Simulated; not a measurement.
**ZrReO4: a trial structure relaxed**

Aim: relax ZrReO4 from this start, zircon type (I4_1/amd, No. 141), and see where it ends.

Program: an electronic-structure code. Level of theory: DFT PBE, scalar-relativistic, plane waves, PAW. These are calculated values, not measurements.

1 further run of the same task is left out (it didn't finish).

### 1 The starting structure

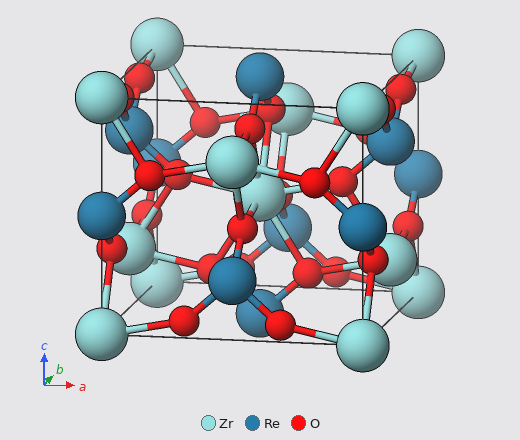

Start, viewed slightly off an axis; zirconium light teal, rhenium blue, oxygen red. Atoms on the faces are drawn again on the opposite ones. The cell drawn here is the conventional one.

Structure file:

```cif
data_structure
_symmetry_space_group_name_H-M 'I4_1/amd:1'
_symmetry_Int_Tables_number 141
_cell_length_a 6.7345
_cell_length_b 6.7345
_cell_length_c 6.0986
_cell_angle_alpha 90.000
_cell_angle_beta 90.000
_cell_angle_gamma 90.000
_cell_volume 276.59
loop_
_atom_site_label
_atom_site_type_symbol
_atom_site_symmetry_multiplicity
_atom_site_Wyckoff_symbol
_atom_site_fract_x
_atom_site_fract_y
_atom_site_fract_z
_atom_site_occupancy
Zr1 Zr 4 a 0.00000 0.50000 0.25000 1
Re1 Re 4 b 0.50000 0.00000 0.25000 1
O1 O 16 h 0.50000 0.31570 0.82110 1
```

### 2 A first look at the start

Contents of input.yaml:

```yaml
crystal:
  lattice:
    - [-3.3672440543, 3.3672440543, 3.0492758024]
    - [3.3672440543, -3.3672440543, 3.0492758024]
    - [3.3672440543, 3.3672440543, -3.0492758024]
  atoms:
    - { symbol: Zr, position: [0.75, 0.25, 0.5] }
    - { symbol: Zr, position: [0.0, 0.0, 0.0] }
    - { symbol: Re, position: [0.25, 0.75, 0.5], spin: 1.0 }
    - { symbol: Re, position: [0.5, 0.5, 0.0], spin: 1.0 }
    - { symbol: O, position: [0.1368, 0.3211, 0.8157] }
    - { symbol: O, position: [0.0711, 0.7554, 0.6843] }
    - { symbol: O, position: [0.5054, 0.3211, 0.1843] }
    - { symbol: O, position: [0.0711, 0.3868, 0.3157] }
    - { symbol: O, position: [0.6132, 0.9289, 0.6843] }
    - { symbol: O, position: [0.6789, 0.8632, 0.1843] }
    - { symbol: O, position: [0.2446, 0.9289, 0.3157] }
    - { symbol: O, position: [0.6789, 0.4946, 0.8157] }
basis:
  ecutwfc: 420
kpoints:
  mp_grid: { grid: [4, 4, 4] }
hamiltonian:
  xc: pbe
scf:
  occupations: { method: gaussian, width: 0.1 }
  lower_state_search: "off"
output:
  forces: true
  stress: true
  eigenvalues: true
  populations: true
magnetization:
  spin_polarized: true
```

Run with:

```
dft run input.yaml --threads 1 --pin off --max-ram 2560MiB --backend cpu --events-out ev --progress --plain --runs-dir out
```

Output, cut to the lines that bear on the results:

```text
[...]
SCF converged after 17 iterations
Magnetization: 0.0000 μB (51.0000 up, 51.0000 down)
Absolute magnetization: 0.0000 μB (∫|ρ↑−ρ↓|, with the PAW one-centre terms)
Spin contamination: 0.0000 ħ² per cell (⟨S²⟩ above its minimum at these occupations)
[...]
Free energy (F): -34637.313845 eV
[...]
E sigma→0 (E₀):  -34637.303000 eV
Entropy (-TS):   -0.021691 eV (-1.808 meV/atom)
Fermi energy:    15.435594 eV
[...]
--- Forces (eV/Å), atoms counted from 1 ---
  atom   1  Zr     0.00000000    -0.00000000     0.00000000
  atom   2  Zr    -0.00000000    -0.00000000     0.00000000
  atom   3  Re    -0.00000000     0.00000000     0.00000000
[...]
--- Stress (GPa, compression-positive) ---
       50.197323       0.000000       0.000000
        0.000000      50.197323       0.000000
        0.000000       0.000000     105.442510
  P = ⅓ Tr σ = 68.6124 GPa (686.124 kbar)
--- Band table (eV; the first three rows and the last of 26) ---
[...]
--- Löwdin populations: 12 sites ---
  site symbol       q [e]    m [muB]
     0     Zr     10.9355     0.0000
     1     Zr     10.9355     0.0000
     2     Re     13.6032     0.0000
     3     Re     13.6032     0.0000
     4      O      6.5469    -0.0000
     5      O      6.5469    -0.0000
     6      O      6.5469    -0.0000
     7      O      6.5469    -0.0000
     8      O      6.5469    -0.0000
     9      O      6.5469    -0.0000
    10      O      6.5469    -0.0000
    11      O      6.5469    -0.0000
  spilling = 0.005370 (of n_electrons = 102.000000)
```

Wall time 52 s (1 thread of Arm Neoverse N1, shared host); peak memory 0.53 GiB.

Per atom:

```
atom  Löwdin electrons
 Zr1             10.94
 Zr2             10.94
 Re3             13.60
 Re4             13.60
  O5              6.55
  O6              6.55
  O7              6.55
  O8              6.55
  O9              6.55
 O10              6.55
 O11              6.55
 O12              6.55
```

The Löwdin counts miss 0.55 of the 102 electrons, which the atomic orbitals do not span, so they are no charges.

Read-out: pressure 68.6 GPa, largest force 11.16 eV/Å, gap on this mesh none (metal). Stress or forces are large, so a loose relaxation on a coarse mesh comes first.

[end of part 1 of 3]
